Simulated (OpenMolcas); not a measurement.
# Run report: BBr₂F, excited-state calculation (part 1 of 3)

The run: excited-state calculation of BBr₂F, multiplicity 3. Method and program: CASPT2/ANO-RCC-VDZ, DKH2 (OpenMolcas 26.06).

The geometry is that of the parent species in another charge or spin state. The geometry comes from this level: PBE0-D4/def2-TZVP.

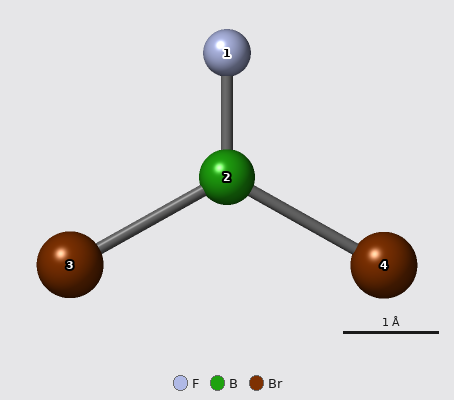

*The structure (ball-and-stick view, seen on its broad side; atoms are numbered from 1 in the order of the input).*

Bond lengths as drawn: B–Br 1.90 Å and B–F 1.31 Å.

The input:
```
>>> EXPORT MOLCAS_PRINT=2

&GATEWAY
  Coord
  4
  angstrom
  F        1.316550       0.465960       0.364370
  B        0.123960       0.043770       0.034160
  Br      -0.483040      -1.629420       0.701450
  Br      -0.957470       1.119690      -1.099980
  Basis = ANO-RCC-VDZ
  Group = NoSym

&SEWARD

&RASSCF
  FileOrb = $CurrDir/step2.RasOrb
  Spin = 3
  Nactel = 6 0 0
  Inactive = 39
  Ras2 = 6
  CIRoot = 3 3 1
  OrbListing = Nothing

&CASPT2
  RMultistate = all
  IPEA = 0.25
  Sig2 = 0.3
```

Launched with:
```bash
export MOLCAS_MEM=1860
pymolcas step8.inp > step8.log
```

Output:
```
--- Start Module: gateway ---

                                              &GATEWAY

                       available to each process: 1.9 GB of memory, 1 thread

++    Symmetry information:
      ---------------------

                    Character Table for C1

                             E
                    a        1  x, y, xy, Rz, z, xz, Ry, yz, Rx, I
--

++    Basis set information:
      ----------------------

      Basis set label: F.ANO-RCC...3S2P.

      Electronic valence basis set:
      ------------------
      Associated Effective Charge   9.000000 au
      Associated Actual Charge      9.000000 au
      Nuclear Model: Point charge

      Shell  nPrim  nBasis  Cartesian Spherical Contaminant
         s      14       3        X
         p       9       2        X

      Basis set label: B.ANO-RCC...3S2P.

      Electronic valence basis set:
      ------------------
      Associated Effective Charge   5.000000 au
      Associated Actual Charge      5.000000 au
      Nuclear Model: Point charge

      Shell  nPrim  nBasis  Cartesian Spherical Contaminant
         s      14       3        X
         p       9       2        X

      Basis set label: BR.ANO-RCC...5S4P1D.

      Electronic valence basis set:
      ------------------
      Associated Effective Charge  35.000000 au
      Associated Actual Charge     35.000000 au
      Nuclear Model: Point charge

      Shell  nPrim  nBasis  Cartesian Spherical Contaminant
         s      20       5        X
         p      17       4        X
         d      11       1                 X
--

++    Molecular structure info:
      -------------------------

                    ************************************************
                    **** Cartesian Coordinates / bohr, angstrom ****
                    ************************************************

     Center  Label                x              y              z                     x              y              z
        1      F1               2.487919       0.880537       0.688560              1.316550       0.465960       0.364370
        2      B2               0.234250       0.082713       0.064553              0.123960       0.043770       0.034160
        3      BR3             -0.912813      -3.079158       1.325548             -0.483040      -1.629420       0.701450
        4      BR4             -1.809356       2.115907      -2.078661             -0.957470       1.119690      -1.099980

                    ***************************************
                    *    InterNuclear Distances / bohr    *
                    ***************************************

               1 F1            2 B2            3 BR3           4 BR4
    1 F1       0.000000
    2 B2       2.470815        0.000000
    3 BR3      5.258319        3.592115        0.000000
    4 BR4      5.258348        3.592154        6.275439        0.000000

                    *******************************************
                    *    InterNuclear Distances / angstrom    *
                    *******************************************

               1 F1            2 B2            3 BR3           4 BR4
    1 F1       0.000000
    2 B2       1.307499        0.000000
    3 BR3      2.782582        1.900866        0.000000
    4 BR4      2.782598        1.900886        3.320819        0.000000
--

            Nuclear Potential Energy            430.66301632 au

--- Stop Module: gateway /rc=_RC_ALL_IS_WELL_ ---

--- Start Module: seward ---

                                              &SEWARD

                       available to each process: 1.9 GB of memory, 1 thread

               SEWARD will generate:
                  Multipole Moment integrals up to order  2
                  Kinetic Energy integrals
                  Nuclear Attraction integrals (point charge)
                  One-Electron Hamiltonian integrals
                  Velocity integrals
                  Relativistic Douglas-Kroll-Hess integrals:
                    - Parametrization         : EXP
                    - DKH order of Hamiltonian: 2
                    - DKH order of Properties : 0
                         - multipole moment operators
                         - electric potential operators
                         - contact operators
                  Orbital angular momentum around ( -0.8783  -0.3108  -0.2430 )
                  Velocity quadrupole around ( -0.8783  -0.3108  -0.2430 )
                  Atomic mean-field integrals
                  Two-Electron Repulsion integrals

                   Integrals are discarded if absolute value <: 1.00E-14
                   Integral cutoff threshold is set to       <: 1.00E-16

            Nuclear Potential Energy            430.66301632 au

      Basis set specifications :
      Symmetry species         a
      Basis functions           62

--- Stop Module: seward /rc=_RC_ALL_IS_WELL_ ---
--- Module seward spent 5 seconds ---

--- Start Module: rasscf ---

                                              &RASSCF

                       available to each process: 1.9 GB of memory, 1 thread

      Header of the ONEINT file:
      --------------------------

      OrdInt status: non-squared

      Cartesian coordinates in angstrom:
      -----------------------------------------------------
      No.  Label        X            Y            Z
      -----------------------------------------------------
       1   F1         1.31655000   0.46596000   0.36437000
       2   B2         0.12396000   0.04377000   0.03416000
       3   BR3       -0.48304000  -1.62942000   0.70145000
       4   BR4       -0.95747000   1.11969000  -1.09998000
      -----------------------------------------------------
      Nuclear repulsion energy =  430.66301632

++    Wave function specifications:
      -----------------------------

      Number of closed shell electrons          78
      Number of electrons in active shells       6
      Max number of holes in RAS1 space          0
      Max nr of electrons in RAS3 space          0
      Number of inactive orbitals               39
      Number of active orbitals                  6
      Number of secondary orbitals              17
      Spin quantum number                      1.0
      State symmetry                             1
--

++    Orbital specifications:
      -----------------------

      Symmetry species                           1
                                                 a
      Frozen orbitals                            0
      Inactive orbitals                         39
      Active orbitals                            6
      RAS1 orbitals                              0
      RAS2 orbitals                              6
      RAS3 orbitals                              0
      Secondary orbitals                        17
      Deleted orbitals                           0
      Number of basis functions                 62
--

++    CI expansion specifications:
      ----------------------------

      Number of CSFs                           189
      Number of determinants                   225
      Number of root(s) required                 3
      Root chosen for geometry opt.              3
      CI roots used                              1     2     3
      weights                                0.333 0.333 0.333
      highest root included in the CI            3
      max. size of the explicit Hamiltonian    189
--

++    Optimization specifications:
      ----------------------------

      RASSCF algorithm: Conventional
      Maximum number of macro iterations       200
      Maximum number of SX iterations          100
      Threshold for RASSCF energy            1.000E-08
      Threshold for max MO rotation          1.000E-01
      Threshold for max BLB element          1.000E-04
      Level shift parameter                  5.000E-01
      Make Quasi-Newton update
--

      The MO-coefficients are taken from the file:
      step2.RasOrb
      Title: RASSCF average (pseudo-natural) orbitals

      Total molecular charge    0.00

      ************************************************************************************************************************
      *                                            Wave function control section                                             *
      ************************************************************************************************************************

                                         RASSCF iterations: Energy and convergence statistics
                                         ----------------------------------------------------

          iter iter root      energy       change     param      element    value   shift minimum  type update hh:mm:ss
 Nr of preliminary CI iterations:   1
      Total energies have been shifted. Add                -5000.00 au
        1   1   20    0  -332.68682345    0.00E+00   1.24E-01*  44  47 1  3.14E-02*  0.55   0.00    SX    NO    0:00:00
        2   1   13    0  -332.70094488   -1.41E-02*  9.66E-02   44  47 1  2.52E-02*  0.54   0.00    SX    NO    0:00:00
        3   1    9    0  -332.70813715   -7.19E-03*  7.03E-02   44  47 1  1.86E-02*  0.53   0.00    SX    NO    0:00:00
        4   1    8    0  -332.71180807   -3.67E-03*  4.99E-02   44  47 1  1.32E-02*  0.53   0.00    SX    NO    0:00:00
        5   1    8    0  -332.71370244   -1.89E-03*  6.32E-02   44  47 1  9.31E-03*  0.53   2.50    LS   YES    0:00:00
        6   1    7    0  -332.71522856   -1.53E-03*  5.69E-02   37  41 1 -5.20E-03*  0.53   2.05    LS   YES    0:00:00
        7   1    7    0  -332.71576478   -5.36E-04*  1.52E-02   37  41 1 -4.80E-03*  0.53   1.18    QN   YES    0:00:00
        8   1    7    0  -332.71604219   -2.77E-04*  2.09E-02   37  41 1 -4.16E-03*  0.53   2.50    LS   YES    0:00:00
        9   1    8    0  -332.71628200   -2.40E-04*  3.15E-02   37  41 1 -3.28E-03*  0.53   1.96    QN   YES    0:00:00
       10   1    8    0  -332.71659098   -3.09E-04*  2.54E-02   37  41 1 -1.98E-03*  0.53   1.88    LS   YES    0:00:00
       11   1    8    0  -332.71667732   -8.63E-05*  1.29E-02   36  47 1 -2.62E-03*  0.54   1.09    QN   YES    0:00:00
       12   1    8    0  -332.71680301   -1.26E-04*  1.80E-02   36  47 1 -1.48E-03*  0.54   2.50    LS   YES    0:00:00
       13   1    7    0  -332.71688000   -7.70E-05*  4.74E-03   40  47 1  1.53E-03*  0.54   1.17    QN   YES    0:00:00
       14   1    7    0  -332.71690927   -2.93E-05*  5.48E-03   40  47 1  7.74E-04*  0.54   2.19    LS   YES    0:00:00
       15   1    7    0  -332.71692109   -1.18E-05*  5.64E-03   40  48 1 -7.44E-04*  0.54   1.00    QN   YES    0:00:00
       16   1    7    0  -332.71693036   -9.27E-06*  5.31E-03   40  48 1 -6.46E-04*  0.54   1.96    LS   YES    0:00:00
       17   1    7    0  -332.71693332   -2.96E-06* -1.91E-03   40  48 1 -5.52E-04*  0.54   1.03    QN   YES    0:00:00
       18   1    6    0  -332.71693542   -2.11E-06* -1.99E-03   40  47 1 -2.20E-04*  0.54   2.05    LS   YES    0:00:00
       19   1    6    0  -332.71693621   -7.91E-07*  5.66E-04   40  48 1  1.80E-04*  0.54   1.05    QN   YES    0:00:00
       20   1    6    0  -332.71693661   -3.94E-07*  7.36E-04   40  48 1  1.55E-04*  0.54   2.30    LS   YES    0:00:00
       21   1    6    0  -332.71693679   -1.85E-07*  2.58E-04   40  48 1  1.23E-04*  0.54   0.99    QN   YES    0:00:00
       22   1    6    0  -332.71693690   -1.08E-07*  3.11E-04   31  48 1  4.40E-05   0.54   2.21    LS   YES    0:00:00
       23   1    5    0  -332.71693694   -3.94E-08*  1.53E-04   31  62 1 -8.09E-05   0.54   0.90    QN   YES    0:00:00
       24   1    5    0  -332.71693697   -2.70E-08*  2.77E-04   40  48 1 -4.33E-05   0.54   1.79    QN   YES    0:00:00
       25   1    5    0  -332.71693698   -1.57E-08*  1.49E-04   40  57 1  1.64E-05   0.54   1.23    QN   YES    0:00:00
       26   1    5    0  -332.71693699   -3.35E-09   1.83E-04   40  57 1  9.81E-06   0.54   1.82    QN   YES    0:00:00
      Convergence after 26 iterations
       27   1    5    0  -332.71693699   -2.44E-09   1.83E-04   40  48 1  8.00E-06   0.54   1.82    QN   YES    0:00:00

      ************************************************************************************************************************
                                                      Wave function printout:
                       occupation of active orbitals, and spin coupling of open shells (u,d: Spin up or down)
      ************************************************************************************************************************

      Note: transformation to natural orbitals
      has been made, which may change the order of the CSFs.

      printout of CI-coefficients larger than  0.05 for root  1
      energy=   -5332.742176
      conf/sym  111111     Coeff  Weight
             4  2u2u00   0.99507 0.99017
           125  0u2u02  -0.07888 0.00622

      printout of CI-coefficients larger than  0.05 for root  2
      energy=   -5332.736390
      conf/sym  111111     Coeff  Weight
             1  22uu00  -0.99546 0.99094
            98  02uu02   0.07884 0.00622

      printout of CI-coefficients larger than  0.05 for root  3
      energy=   -5332.672246
      conf/sym  111111     Coeff  Weight
             5  2u20u0   0.99527 0.99057
           126  0u20u2  -0.07759 0.00602

      Natural orbitals and occupation numbers for root  1
      sym 1:   1.984114   1.000318   1.999497   0.999751   0.000889   0.015431

      Natural orbitals and occupation numbers for root  2
      sym 1:   1.984187   1.999306   1.000427   0.999574   0.001065   0.015441

      Natural orbitals and occupation numbers for root  3
      sym 1:   1.985811   1.000674   1.998566   0.002851   0.998757   0.013340

      ************************************************************************************************************************
      *                                                    Final results                                                     *
      ************************************************************************************************************************

++    Final optimization conditions:
      ------------------------------

      Average CI energy                           -5332.71693699
      RASSCF energy for state  3                  -5332.67224555
      Super-CI energy                                -0.00000000
      RASSCF energy change                           -0.00000000
      Max change in MO coefficients               1.752E-04
      Max non-diagonal density matrix element     1.835E-04
      Maximum BLB matrix element                  8.000E-06
      (orbital pair  40,  48 in symmetry   1)
      Norm of electronic gradient            7.817E-02
--

      Final state energy(ies):
      ------------------------

::    RASSCF root number  1 Total energy:  -5332.74217584
::    RASSCF root number  2 Total energy:  -5332.73638958
::    RASSCF root number  3 Total energy:  -5332.67224555
      Von Neumann Entropy (Root   1) =  1.07086
```

The OpenMolcas run behind this (4 atoms in its input) needed 12 s on one thread of Arm Neoverse V2. The host was shared with other jobs.
